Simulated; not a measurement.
# Minibands of MoSe2/WSe2 superlattices, part 5 of 6

Wanted: band edges and complex bands along the stacking of MoSe2/WSe2. The crystals are MoSe2 3R layers and WSe2 3R layers, on a common net of side 3.3 Å (+0.0 % and +0.0 % against typed lattice constants near PBE's). Layer spacings come from each crystal relaxed along the normal on that net, and the joins take the mean spacing. The stacks are then relaxed. The first steps treat the bulk crystals alone.

PBE+D3(BJ) DFT, plane waves, PAW files (the session's first sound run).

So far, gap on path (eV): step 3 (the bulk crystal and its band edges, crystal MoSe2 3R layers) 0.727; step 5 (the bulk crystal and its band edges, crystal WSe2 3R layers) 0.895; step 7 (band edges of the superlattice, atomic layers of each crystal 3×3) 0.793; step 10 (band edges of the superlattice, atomic layers of each crystal 6×6) 0.773; step 13 (band edges of the superlattice, atomic layers of each crystal 9×9) 0.748.

The structure was built from a prototype and need not be the compound's stable phase.

### 14. Minibands and complex bands along the stacking, atomic layers of each crystal 9×9

This step: PBE DFT, plane waves, PAW files; complex bands by layer matching along the plane's normal.

The whole cell is now the period, so open channels are minibands and Im kz is the decay through the stack.

Contents of input.yaml:

```yaml
crystal:
  lattice:
    - [3.3, 0.0, 0.0]
    - [-1.65, 2.8578838325, 0.0]
    - [0.0, 0.0, 38.0170159625]
  atoms:
    - { symbol: Se, position: [0.3333333333, 0.6666666667, 0.0] }
    - { symbol: Mo, position: [0.0, 0.0, 0.0437572565] }
    - { symbol: Se, position: [0.3333333333, 0.6666666667, 0.087573884] }
    - { symbol: Se, position: [0.0, 0.0, 0.1659718861] }
    - { symbol: Mo, position: [0.6666666667, 0.3333333333, 0.2097291426] }
    - { symbol: Se, position: [0.0, 0.0, 0.2535457701] }
    - { symbol: Se, position: [0.6666666667, 0.3333333333, 0.3319437722] }
    - { symbol: Mo, position: [0.3333333333, 0.6666666667, 0.3757010287] }
    - { symbol: Se, position: [0.6666666667, 0.3333333333, 0.4195176562] }
    - { symbol: Se, position: [0.3333333333, 0.6666666667, 0.4983273131] }
    - { symbol: W, position: [0.0, 0.0, 0.5423717624] }
    - { symbol: Se, position: [0.3333333333, 0.6666666667, 0.5864674486] }
    - { symbol: Se, position: [0.0, 0.0, 0.6656887603] }
    - { symbol: W, position: [0.6666666667, 0.3333333333, 0.7097332097] }
    - { symbol: Se, position: [0.0, 0.0, 0.7538288958] }
    - { symbol: Se, position: [0.6666666667, 0.3333333333, 0.8330502076] }
    - { symbol: W, position: [0.3333333333, 0.6666666667, 0.8770946569] }
    - { symbol: Se, position: [0.6666666667, 0.3333333333, 0.9211903431] }
kpoints:
  mp_grid: { grid: [8, 8, 2] }
scf:
  occupations: { method: fixed }
  max_iter: 120
hamiltonian:
  xc: pbe
output:
  eigenvalues: true
  transmission:
    leads: [[0, 0]]
    kpoints: [[0.0, 0.0], [0.1901, -0.3776]]
    e_range: [-1.5, 2.25]
    de: 0.05
```

On the command line:

```
> dft run input.yaml --threads 8 --pin off --max-ram 20480MiB --backend cpu --events-out ev --progress --plain --runs-dir out
```

Numbers of over 12 decimals in the logs are rounded to 6 here.

Log:

```text
[...]
Crystal: 18 atoms, lattice volume = 358.539 Å³
Basis set: ecut = 420 eV, 7099 PW (Γ)
Bands: 166, of which v1, the nominal top of the filled ones, is band 138 counted from 1 (137 counted from 0)
Symmetry: 6 space group operations
[...]
k-points: 20 of 128 (time reversal used)
[...]
k-point 19: bands = [... 134 lower, 12.4549, 12.5286, 12.5604, 12.5920, 14.1445, 14.1664, 14.1848, 14.5281, ... 24 higher]
--- Transmission ---
  basis      : 85 plane waves across, 55 finite elements along
  points     : 2, as listed
[...]
crystal 0  : Se12W3Mo3, at the sites [0, 0], period 38.0170 Å: whole cells are its period
[...]
channels       : 0.000000e0 a spin
[...]
slowest decay  : 0.1890 /Å at (0.1901, -0.3776)
[key lines of the parts left out:]
SCF converged after 9 iterations
Free energy (F): -111662.200706 eV
Fermi energy:    13.090923 eV
```

The job ended after 24 s (8 threads of Arm Neoverse V2, shared host; peak memory 2.8 GiB).

At the listed wavevectors the last open channel is at -0.15 eV and the next at +0.75 eV on the grid. At +0.40 eV, the grid energy nearest the filling level (the middle of the gap on the SCF mesh), the slowest state at the listed wavevectors decays with κ = 0.189 Å⁻¹, its amplitude falling by e over 5.3 Å.

### 15. Relaxation, stack MoSe2 12 / WSe2 12, atomic layers of each crystal 12×12

This step: PBE+D3(BJ) DFT, plane waves, PAW files.

System of this step: MoSe2 (12) / WSe2 (12). The cell holds 24 atoms: 16 Se, 4 Mo and 4 W. Cell: a = 3.300 Å, b = 3.300 Å, c = 50.725 Å, α = 91.9°, β = 88.1°, γ = 120.0°. Regions: 0: MoSe2, 12 atoms (8 Se and 4 Mo); 1: WSe2, 12 atoms (8 Se and 4 W). The structure's axis is c.

The stack is relaxed at a fixed cell, since the spacings at the joins were only estimated. The total length stays as laid.

Contents of input.yaml:

```yaml
crystal:
  lattice:
    - [3.3, 0.0, 0.0]
    - [-1.65, 2.8578838325, 0.0]
    - [1.65, -0.9526279442, 50.6893546167]
  atoms:
    - { symbol: Se, position: [0.3333333333, 0.6666666667, 0.0] }
    - { symbol: Mo, position: [-0.0109393141, 0.0109393141, 0.0328179424] }
    - { symbol: Se, position: [0.3114398623, 0.6885601377, 0.065680413] }
    - { symbol: Se, position: [-0.0414929715, 0.0414929715, 0.1244789146] }
    - { symbol: Mo, position: [0.614234381, 0.385765619, 0.1572968569] }
    - { symbol: Se, position: [-0.0633864425, 0.0633864425, 0.1901593275] }
    - { symbol: Se, position: [0.5836807236, 0.4163192764, 0.2489578292] }
    - { symbol: Mo, position: [0.2394080762, 0.7605919238, 0.2817757715] }
    - { symbol: Se, position: [0.5617872526, 0.4382127474, 0.3146382421] }
    - { symbol: Se, position: [0.2088544188, 0.7911455812, 0.3734367437] }
    - { symbol: Mo, position: [-0.1354182287, 0.1354182287, 0.4062546861] }
    - { symbol: Se, position: [0.1869609478, 0.8130390522, 0.4391171567] }
    - { symbol: Se, position: [-0.1660747998, 0.1660747998, 0.4982243994] }
    - { symbol: W, position: [0.4895807545, 0.5104192455, 0.5312577364] }
    - { symbol: Se, position: [-0.1881098337, 0.1881098337, 0.564329501] }
    - { symbol: Se, position: [0.4587515051, 0.5412484949, 0.6237454848] }
    - { symbol: W, position: [0.1144070594, 0.8855929406, 0.6567788218] }
    - { symbol: Se, position: [0.4367164712, 0.5632835288, 0.6898505865] }
    - { symbol: Se, position: [0.0835778099, 0.9164221901, 0.7492665702] }
    - { symbol: W, position: [-0.2607666358, 0.2607666358, 0.7822999073] }
    - { symbol: Se, position: [0.061542776, 0.938457224, 0.8153716719] }
    - { symbol: Se, position: [-0.2915958852, 0.2915958852, 0.8747876557] }
    - { symbol: W, position: [0.3640596691, 0.6359403309, 0.9078209927] }
    - { symbol: Se, position: [-0.3136309191, 0.3136309191, 0.9408927573] }
kpoints:
  mp_grid: { grid: [8, 8, 2] }
scf:
  occupations: { method: fixed }
  max_iter: 120
hamiltonian:
  xc: pbe
  dispersion: d3bj
output:
  eigenvalues: false
  forces: true
relax:
  f_tol: 0.02
  max_steps: 40
```

Log:

```text
[...]
Crystal: 24 atoms, lattice volume = 478.052 Å³
Basis set: ecut = 420 eV, 9487 PW (Γ), exchange–correlation on 48×48×720 points (8 copies of the dense FFT grid, shifted against one another)
Bands: 221, of which v1, the nominal top of the filled ones, is band 184 counted from 1 (183 counted from 0)
Symmetry: 2 space group operations
k-points: 42 of 128 (time reversal used)
[...]
- { symbol: W, position: [0.114407, 0.885593, 0.656779] }
[...]
- { symbol: Se, position: [0.083578, 0.916422, 0.749267] }
    - { symbol: W, position: [-0.260767, 0.260767, 0.7822999073] }
    - { symbol: Se, position: [0.061543, 0.938457, 0.815372] }
    - { symbol: Se, position: [-0.291596, 0.291596, 0.874788] }
    - { symbol: W, position: [0.364060, 0.6359403309, 0.907821] }
    - { symbol: Se, position: [-0.3136309191, 0.313631, 0.940893] }
[...]
[key lines of the parts left out:]
SCF converged after 4 iterations
Free energy (F): -148894.321851 eV
Fermi energy:    13.096535 eV
```

The job ended after 91 s (8 threads; peak memory 5.7 GiB; 12 min of CPU time).

Hardly anything moved in the relaxation; the energy changed by under 0.2 meV an atom.

The largest force component on a free atom ends at 0.0043 eV/Å.

### 16. Band edges of the superlattice, atomic layers of each crystal 12×12

This step: PBE DFT, plane waves, PAW files.

Another period, with its own band edges.

input.yaml: that of step 15 with these lines changed.

```diff
@@ -32,2 +32,3 @@
   mp_grid: { grid: [8, 8, 2] }
+  band_path: { path: [VBM, CBM], npoints: 24 }
 scf:
@@ -37,8 +38,6 @@
   xc: pbe
-  dispersion: d3bj
 output:
-  eigenvalues: false
-  forces: true
-relax:
-  f_tol: 0.02
-  max_steps: 40
+  eigenvalues: true
+  write_potential: true
+  write_density: true
+  volumetric_format: npy
```

Log:

```text
[...]
Crystal: 24 atoms, lattice volume = 478.052 Å³
Basis set: ecut = 420 eV, 9487 PW (Γ)
Bands: 221, of which v1, the nominal top of the filled ones, is band 184 counted from 1 (183 counted from 0)
Symmetry: 2 space group operations
k-points: 42 of 128 (time reversal used)
[...]
--- Band table (eV; the first three rows and the last of 42) ---
  k-point 0: bands = [... 180 lower, 12.8985, 13.0189, 13.0427, 13.0966, 15.3028, 15.3028, 15.3341, 15.3341, ... 33 higher]
  k-point 1: bands = [... 180 lower, 12.9662, 12.9879, 13.0521, 13.0959, 15.3028, 15.3028, 15.3341, 15.3341, ... 33 higher]
  k-point 2: bands = [... 180 lower, 12.5998, 12.6230, 12.6574, 12.6872, 14.8617, 14.9028, 14.9361, 14.9606, ... 33 higher]
  k-point 41: bands = [... 180 lower, 11.8632, 11.8836, 11.9391, 11.9904, 14.4289, 14.4442, 14.4631, 14.4827, ... 33 higher]
[key lines of the parts left out:]
SCF converged after 9 iterations
Free energy (F): -148882.934370 eV
Fermi energy:    13.096585 eV
```

It took 14 min on 8 threads; peak memory 7.3 GiB.

The searched edges give 0.725 eV, under the 0.816 eV of the mesh, which misses an edge.

For the gap on path, step 7 gave 0.793 eV; this run, with 24 atoms and atomic layers of each crystal 12×12, gives 0.725 eV.

### 17. Minibands and complex bands along the stacking, atomic layers of each crystal 12×12

This step: PBE DFT, plane waves, PAW files; complex bands by layer matching along the plane's normal.

The whole cell is now the period, so open channels are minibands and Im kz is the decay through the stack.

input.yaml: that of step 16 with these lines changed.

```diff
@@ -32,3 +32,2 @@
   mp_grid: { grid: [8, 8, 2] }
-  band_path: { path: [VBM, CBM], npoints: 24 }
 scf:
@@ -40,4 +39,6 @@
   eigenvalues: true
-  write_potential: true
-  write_density: true
-  volumetric_format: npy
+  transmission:
+    leads: [[0, 0]]
+    kpoints: [[0.0, 0.0], [0.5, 0.0]]
+    e_range: [-1.5, 2.32]
+    de: 0.05
```

Log:

```text
[...]
Crystal: 24 atoms, lattice volume = 478.052 Å³
Basis set: ecut = 420 eV, 9487 PW (Γ)
Bands: 221, of which v1, the nominal top of the filled ones, is band 184 counted from 1 (183 counted from 0)
Symmetry: 2 space group operations
k-points: 42 of 128 (time reversal used)
[...]
k-point 2: bands = [... 180 lower, 12.5998, 12.6230, 12.6574, 12.6872, 14.8617, 14.9028, 14.9361, 14.9606, ... 33 higher]
  k-point 41: bands = [... 180 lower, 11.8632, 11.8836, 11.9391, 11.9904, 14.4289, 14.4442, 14.4631, 14.4827, ... 33 higher]
--- Transmission ---
  basis      : 85 plane waves across, 75 finite elements along
  points     : 2, as listed
[...]
channels       : 0.000000e0 a spin
[...]
[key lines of the parts left out:]
SCF converged after 9 iterations
Free energy (F): -148882.934370 eV
Fermi energy:    13.096585 eV
```

The job ended after 93 s (8 threads; peak memory 5.9 GiB; 12 min of CPU time).

### 18. Relaxation, stack MoSe2 15 / WSe2 15, atomic layers of each crystal 15×15

This step: PBE+D3(BJ) DFT, plane waves, PAW files.

System of this step: MoSe2 (15) / WSe2 (15). The cell holds 30 atoms: 20 Se, 5 Mo and 5 W. Cell: a = 3.300 Å, b = 3.300 Å, c = 63.390 Å, α = 88.5°, β = 91.5°, γ = 120.0°. Regions: 0: MoSe2, 15 atoms (10 Se and 5 Mo); 1: WSe2, 15 atoms (10 Se and 5 W). The structure's axis is c.

The stack is relaxed at a fixed cell, since the spacings at the joins were only estimated. The total length stays as laid.

Contents of input.yaml:

```yaml
crystal:
  lattice:
    - [3.3, 0.0, 0.0]
    - [-1.65, 2.8578838325, 0.0]
    - [-1.65, 0.9526279442, 63.3616932708]
  atoms:
    - { symbol: Se, position: [0.3333333333, 0.6666666667, 0.0] }
    - { symbol: Mo, position: [0.0087514513, -0.0087514513, 0.0262543539] }
    - { symbol: Se, position: [0.3508481101, 0.6491518899, 0.0525443304] }
    - { symbol: Se, position: [0.0331943772, -0.0331943772, 0.0995831317] }
    - { symbol: Mo, position: [0.7086124952, 0.2913875048, 0.1258374856] }
    - { symbol: Se, position: [0.050709154, -0.050709154, 0.152127462] }
    - { symbol: Se, position: [0.7330554211, 0.2669445789, 0.1991662633] }
    - { symbol: Mo, position: [0.4084735391, 0.5915264609, 0.2254206172] }
    - { symbol: Se, position: [0.7505701979, 0.2494298021, 0.2517105937] }
    - { symbol: Se, position: [0.432916465, 0.567083535, 0.298749395] }
    - { symbol: Mo, position: [0.108334583, -0.108334583, 0.3250037489] }
    - { symbol: Se, position: [0.4504312418, 0.5495687582, 0.3512937254] }
    - { symbol: Se, position: [0.1327775089, -0.1327775089, 0.3983325267] }
    - { symbol: Mo, position: [0.8081956268, 0.1918043732, 0.4245868805] }
    - { symbol: Se, position: [0.1502922857, -0.1502922857, 0.450876857] }
    - { symbol: Se, position: [0.8327208837, 0.1672791163, 0.4981626512] }
    - { symbol: W, position: [0.5081964403, 0.4918035597, 0.5245893208] }
    - { symbol: Se, position: [0.8503489108, 0.1496510892, 0.5510467325] }
    - { symbol: Se, position: [0.5328598398, 0.4671401602, 0.5985795195] }
    - { symbol: W, position: [0.2083353964, -0.2083353964, 0.6250061891] }
    - { symbol: Se, position: [0.5504878669, 0.4495121331, 0.6514636008] }
    - { symbol: Se, position: [0.232998796, -0.232998796, 0.6989963879] }
    - { symbol: W, position: [0.9084743525, 0.0915256475, 0.7254230575] }
    - { symbol: Se, position: [0.2506268231, -0.2506268231, 0.7518804692] }
    - { symbol: Se, position: [0.9331377521, 0.0668622479, 0.7994132562] }
    - { symbol: W, position: [0.6086133086, 0.3913866914, 0.8258399258] }
    - { symbol: Se, position: [0.9507657792, 0.0492342208, 0.8522973375] }
    - { symbol: Se, position: [0.6332767082, 0.3667232918, 0.8998301245] }
    - { symbol: W, position: [0.3087522647, -0.3087522647, 0.9262567941] }
    - { symbol: Se, position: [0.6509047353, 0.3490952647, 0.9527142058] }
kpoints:
  mp_grid: { grid: [8, 8, 2] }
scf:
  occupations: { method: fixed }
  max_iter: 120
hamiltonian:
  xc: pbe
  dispersion: d3bj
output:
  eigenvalues: false
  forces: true
relax:
  f_tol: 0.02
  max_steps: 40
```

Log:

```text
[...]
Crystal: 30 atoms, lattice volume = 597.565 Å³
Basis set: ecut = 420 eV, 11863 PW (Γ), exchange–correlation on 48×48×864 points (8 copies of the dense FFT grid, shifted against one another)
Bands: 276, of which v1, the nominal top of the filled ones, is band 230 counted from 1 (229 counted from 0)
Symmetry: 2 space group operations
k-points: 42 of 128 (time reversal used)
[...]
- { symbol: W, position: [0.9084743525, 0.0915256475, 0.7254230575] }
[...]
- { symbol: Se, position: [0.933138, 0.066862, 0.7994132562] }
    - { symbol: W, position: [0.608613, 0.391387, 0.825840] }
    - { symbol: Se, position: [0.950766, 0.049234, 0.8522973375] }
    - { symbol: Se, position: [0.633277, 0.366723, 0.899830] }
    - { symbol: W, position: [0.308752, -0.308752, 0.9262567941] }
    - { symbol: Se, position: [0.650905, 0.349095, 0.952714] }
[...]
[key lines of the parts left out:]
SCF converged after 4 iterations
Free energy (F): -186117.902475 eV
Fermi energy:    13.101049 eV
```

It took 2.8 min on 8 threads; peak memory 8.5 GiB.

The largest force component on a free atom ends at 0.0043 eV/Å.

### 19. Band edges of the superlattice, atomic layers of each crystal 15×15

This step: PBE DFT, plane waves, PAW files.

Another period, with its own band edges.

input.yaml: that of step 18 with these lines changed.

```diff
@@ -38,2 +38,3 @@
   mp_grid: { grid: [8, 8, 2] }
+  band_path: { path: [VBM, CBM], npoints: 24 }
 scf:
@@ -43,8 +44,6 @@
   xc: pbe
-  dispersion: d3bj
 output:
-  eigenvalues: false
-  forces: true
-relax:
-  f_tol: 0.02
-  max_steps: 40
+  eigenvalues: true
+  write_potential: true
+  write_density: true
+  volumetric_format: npy
```

Log:

```text
[...]
Crystal: 30 atoms, lattice volume = 597.565 Å³
Basis set: ecut = 420 eV, 11863 PW (Γ)
Bands: 276, of which v1, the nominal top of the filled ones, is band 230 counted from 1 (229 counted from 0)
Symmetry: 2 space group operations
k-points: 42 of 128 (time reversal used)
[...]
--- Band table (eV; the first three rows and the last of 42) ---
  k-point 0: bands = [... 226 lower, 12.9691, 13.0312, 13.0609, 13.1011, 15.2987, 15.2987, 15.3219, 15.3219, ... 42 higher]
  k-point 1: bands = [... 226 lower, 13.0049, 13.0161, 13.0633, 13.1010, 15.2987, 15.2987, 15.3219, 15.3219, ... 42 higher]
  k-point 2: bands = [... 226 lower, 12.6197, 12.6338, 12.6675, 12.6906, 14.8562, 14.8881, 14.9198, 14.9473, ... 42 higher]
  k-point 41: bands = [... 226 lower, 11.8882, 11.8919, 11.9532, 11.9969, 14.4260, 14.4390, 14.4532, 14.4696, ... 42 higher]
[key lines of the parts left out:]
SCF converged after 9 iterations
Free energy (F): -186103.668031 eV
Fermi energy:    13.101095 eV
```

It took 29 min on 8 threads; peak memory 11 GiB; 3.8 h of CPU time.

The electronic bands at the labelled points (eV, zero at the Fermi level (highest filled level under fixed occupations); v1 is the highest filled band, c1 the lowest empty one):

| point | v4 | v3 | v2 | v1 | c1 | c2 | c3 | c4 |
| --- | --- | --- | --- | --- | --- | --- | --- | --- |
| VBM | -0.13 | -0.07 | -0.04 | 0.00 | 2.20 | 2.20 | 2.22 | 2.22 |
| CBM | -1.18 | -1.15 | -1.12 | -1.09 | 0.71 | 0.82 | 0.92 | 1.05 |

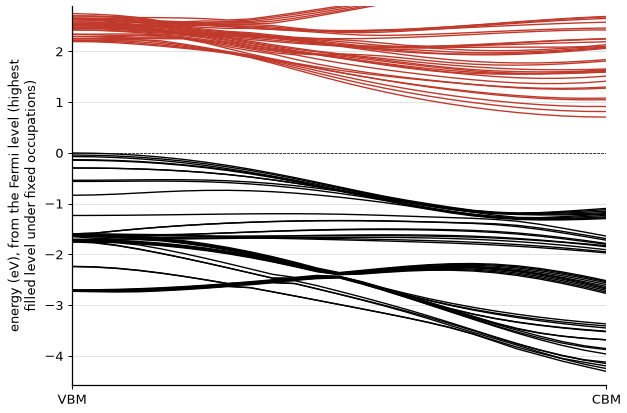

Electronic bands along the path; lines of filled and empty bands in two colours.

The searched edges give 0.708 eV, under the 0.798 eV of the mesh, which misses an edge.

For the gap on path, step 7 gave 0.793 eV; this run, with 30 atoms and atomic layers of each crystal 15×15, gives 0.708 eV.

### 20. Minibands and complex bands along the stacking, atomic layers of each crystal 15×15

This step: PBE DFT, plane waves, PAW files; complex bands by layer matching along the plane's normal.

The whole cell is now the period, so open channels are minibands and Im kz is the decay through the stack.

input.yaml: that of step 19 with these lines changed.

```diff
@@ -38,3 +38,2 @@
   mp_grid: { grid: [8, 8, 2] }
-  band_path: { path: [VBM, CBM], npoints: 24 }
 scf:
@@ -46,4 +45,6 @@
   eigenvalues: true
-  write_potential: true
-  write_density: true
-  volumetric_format: npy
+  transmission:
+    leads: [[0, 0]]
+    kpoints: [[0.0, 0.0], [0.5, 0.0]]
+    e_range: [-1.5, 2.3]
+    de: 0.05
```

Log:

```text
[...]
Crystal: 30 atoms, lattice volume = 597.565 Å³
Basis set: ecut = 420 eV, 11863 PW (Γ)
Bands: 276, of which v1, the nominal top of the filled ones, is band 230 counted from 1 (229 counted from 0)
Symmetry: 2 space group operations
k-points: 42 of 128 (time reversal used)
[...]
k-point 2: bands = [... 226 lower, 12.6197, 12.6338, 12.6675, 12.6906, 14.8562, 14.8881, 14.9198, 14.9473, ... 42 higher]
  k-point 41: bands = [... 226 lower, 11.8882, 11.8919, 11.9532, 11.9969, 14.4260, 14.4390, 14.4532, 14.4696, ... 42 higher]
--- Transmission ---
  basis      : 85 plane waves across, 91 finite elements along
  points     : 2, as listed
[...]
channels       : 0.000000e0 a spin
[...]
[key lines of the parts left out:]
SCF converged after 9 iterations
Free energy (F): -186103.668031 eV
Fermi energy:    13.101095 eV
```

Run time: 2.8 min. Hardware: 8 threads; peak memory 8.9 GiB; 22 min of CPU time.

(Part 5 of 6 ends here.)

[Logs are printed without paths, hosts, clocks, repeated set-up lines and the standing remarks that a program may print on its own settings, such as how far it seeks lower states.]

[Hosts, paths, dates, database ids (printed as entryN), source tags and the programs' standing remarks are cut or masked in the printed files.]
